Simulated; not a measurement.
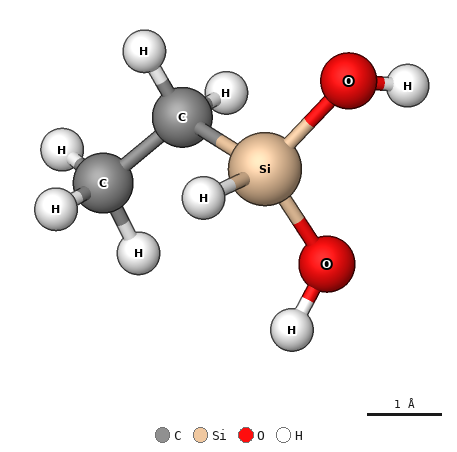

This is the input geometry for a relaxation of C₂H₈O₂Si (coarse preliminary run). Style: ball-and-stick. Shown at a tilt.

The start comes from a force field.

Method: RKS PBE-D4/def2-SVP.

Input
```yaml
crystal:
  periodic: [false, false, false]
  atoms:
    - {symbol: C, position_ang: [-0.442800, -0.065200, 1.712200]}
    - {symbol: C, position_ang: [0.620700, -0.101200, 0.665600]}
    - {symbol: Si, position_ang: [0.034700, -0.288300, -1.123200]}
    - {symbol: O, position_ang: [1.409300, -0.365000, -2.172700]}
    - {symbol: O, position_ang: [-0.886300, 0.963800, -1.619300]}
    - {symbol: H, position_ang: [-1.146300, 0.854800, 1.516900]}
    - {symbol: H, position_ang: [-1.082800, -0.922400, 1.694400]}
    - {symbol: H, position_ang: [-0.029300, 0.103900, 2.697800]}
    - {symbol: H, position_ang: [1.280800, -0.925200, 0.961000]}
    - {symbol: H, position_ang: [1.240700, 0.807500, 0.767600]}
    - {symbol: H, position_ang: [-0.750100, -1.519300, -1.211900]}
    - {symbol: H, position_ang: [1.644800, 0.488100, -2.504100]}
    - {symbol: H, position_ang: [-1.873000, 0.933700, -1.369700]}
basis:
  gaussian: {orbitals: def2-SVP}
hamiltonian: {xc: pbe, dispersion: d4}
relax: {f_tol: 0.03, max_steps: 200}
```

> Where does the relaxation end?

The energy falls by 11.2 kcal/mol in 14 accepted moves (17 points after the start). The largest force component goes from 2.8 to 0.0091 eV/Å. The line search rejected the trial steps at points 6, 11, 15 of the run, counted from 0. The atom that moves furthest after the best rigid fit is H13 (0.74 Å). By element the largest moves are H 0.74 Å, O 0.43 Å, Si 0.11 Å, C 0.07 Å. Some distances before and after: C1–H6 1.175 → 1.109 Å, Si3–O5 1.632 → 1.685 Å, Si3–O4 1.731 → 1.683 Å, O5–H13 1.018 → 0.973 Å. Among the angles between lasting bonds that change: C2–Si3–O5 112.7° → 104.5°, O4–Si3–H11 110.6° → 103.0°, C1–C2–H9 105.0° → 111.2°. Among other motions, groups turn about Si3–O5 by about 90°, Si3–O4 by about 40°. The run took roughly 90 core-seconds on a shared host.

The structure at the end:

```xyz
13

C    -0.4226   -0.0394    1.7716
C     0.6413   -0.0746    0.6643
Si   -0.0589   -0.2877   -1.0660
O     1.1403   -0.3298   -2.2462
O    -1.1113    1.0138   -1.2584
H    -1.1334    0.7962    1.6110
H    -1.0188   -0.9756    1.7941
H     0.0277    0.0870    2.7777
H     1.3723   -0.8954    0.8352
H     1.2385    0.8652    0.6714
H    -0.7728   -1.5956   -1.2620
H     1.7676    0.4137   -2.2096
H    -1.6494    0.9874   -2.0686
```

The end point in the same view:

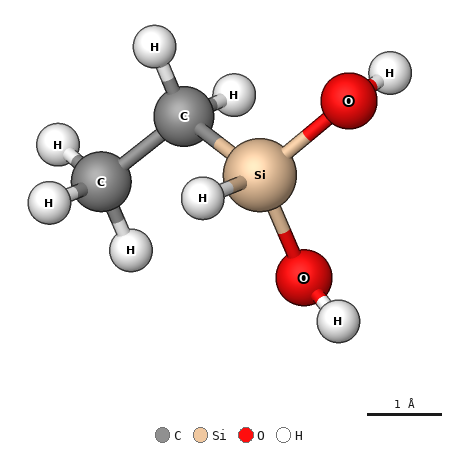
